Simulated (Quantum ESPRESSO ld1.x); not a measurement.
Np³²⁺ (Z = 93, 61 electrons); electrons: [Kr] 4d10 4f14 5s1. Method: Dirac Kohn-Sham, PBE, spin-unpolarised, spherical densities, point nucleus; computed with Quantum ESPRESSO ld1.x 7.5.

```
 &input
    atom='Np',
    iswitch=1,
    rel=2,
    dft='PBE',
    config='[Kr] 4d10 4f14 5s1 5p0 6s0 5d0',
    rel_dist='average',
    verbosity='high',
    lsmall=.true.,
    prefix='ld1',
    max_out_wfc=37,
    file_charge='ld1.rho',
 /
```

Wanted: the large and small radial components of the 6s1/2 spinor.

The spinor has κ = −1: the large component has l = 0 and 5 radial nodes (r = 0.0151, 0.0620, 0.158, 0.339 and 0.676 bohr), the small one has l = 1. The small component carries 0.089 % of the norm; ⟨r⟩ = 0.973 bohr and the eigenvalue is −682.1 eV.

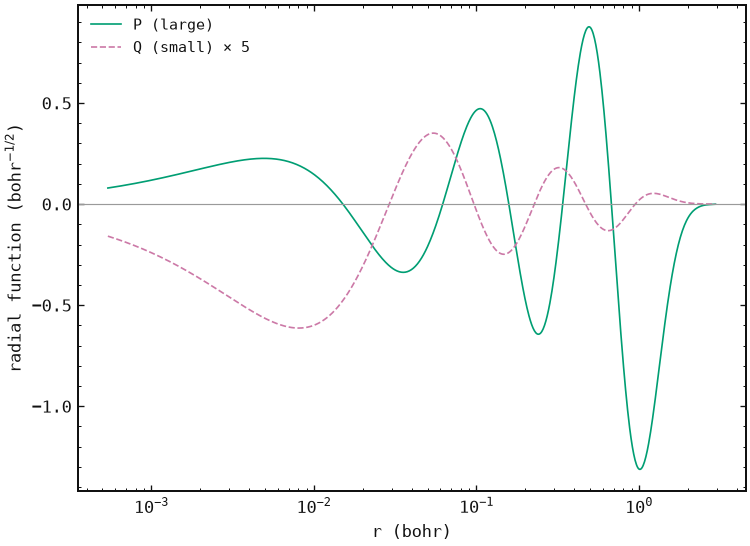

Timing: the run behind this took 0.82 s on one thread (processor not recorded).
